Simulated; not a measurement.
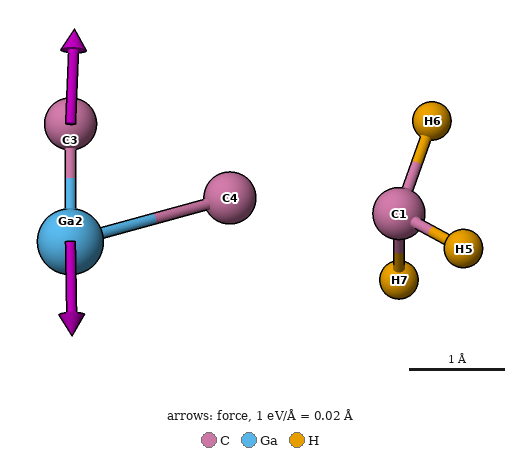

Starting geometry of C$_{3}$H$_{3}$Ga with the computed forces as purple arrows. Style: ball-and-stick. Shown at a tilt.



Method: RKS PBE-D4/def2-SVP. (force threshold 0.03 eV/Å; at most 250 steps)

Q: What follows when this structure is relaxed?

A: It isn't relaxed: the largest force vector, on C3, is 52.15 eV/Å. The final displacements run against the starting forces (cosine between the two patterns −0.45). After 18 accepted moves (19 points after the start) the energy has fallen by 18.694 eV. Largest force component: 38 eV/Å at the start, 0.019 eV/Å at the end. The line search rejected the trial step at point 15 of the run, counted from 0. C3 moves most after the best rigid fit: 1.18 Å. By element the largest moves are C 1.18 Å, Ga 1.12 Å, H 0.13 Å. Near-neighbour distances that change, for instance: Ga2–C4 1.924 → 3.253 Å, Ga2–C3 1.272 → 2.010 Å, C3–C4 1.924 → 1.243 Å, C1–C4 1.926 → 1.455 Å. New bonds form: C1–C4 (1.93 → 1.45 Å), C3–C4 (1.92 → 1.24 Å). Bonds break: Ga2–C4 (1.92 → 3.25 Å). Cost: 41 s on 2 threads of Intel Xeon Platinum 8259CL @ 2.50GHz, on a shared host.
